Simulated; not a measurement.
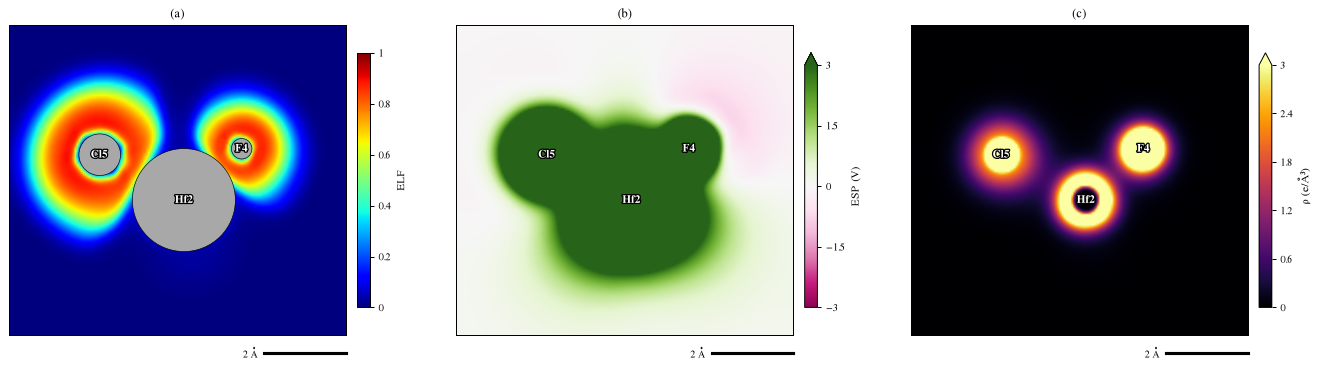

Figure 1: ClF₃Hf (SMILES [F][Hf]([F])([F])[Cl]). (a) ELF; (b) electrostatic potential; (c) electron density on the plane of atoms F4, Hf2 and Cl5. Grey discs cover the atomic cores in the ELF map.

Geometry: PBE0-D4/def2-TZVP; core potentials replace the inner electrons of Hf.

Theory: RKS PBE0-D4/def2-TZVPP.

```xyz
5

F    -0.6719   -0.5155    1.7145
Hf    0.0159   -0.0913    0.0047
F     1.8280   -0.6265   -0.0747
F    -0.9614   -1.0481   -1.3014
Cl   -0.1605    2.2079   -0.3846
```

Q: Describe what can be read from this map.

A: The plane passes through Hf, F and Cl nuclei. Hf–F (1.89 Å): the density is about 0.97 e/Å³ at the midpoint; the ELF peaks at about 0.80 in the valence shell of F, 0.5 Å from its nucleus, and drops to about 0.20 between the two atoms. Hf–Cl (2.34 Å): ρ is about 0.62 e/Å³ halfway; the ELF peaks at about 0.85 in the valence shell of Cl, 0.8 Å from its nucleus, and is about 0.40 at the midpoint. Outside the dense part of the molecule the potential is most negative (−0.7 V) near F4.

Run time: a run of the PBE0-D4/def2-TZVPP single point behind this (5 atoms in its input) took 1.6 s of wall time on 4 threads of Arm Neoverse V2. Command: `dft run in.yaml --threads 4 --pin off --events-out ev --progress --plain --max-ram 10444MiB`. The host was shared with other jobs. The program was a development build.
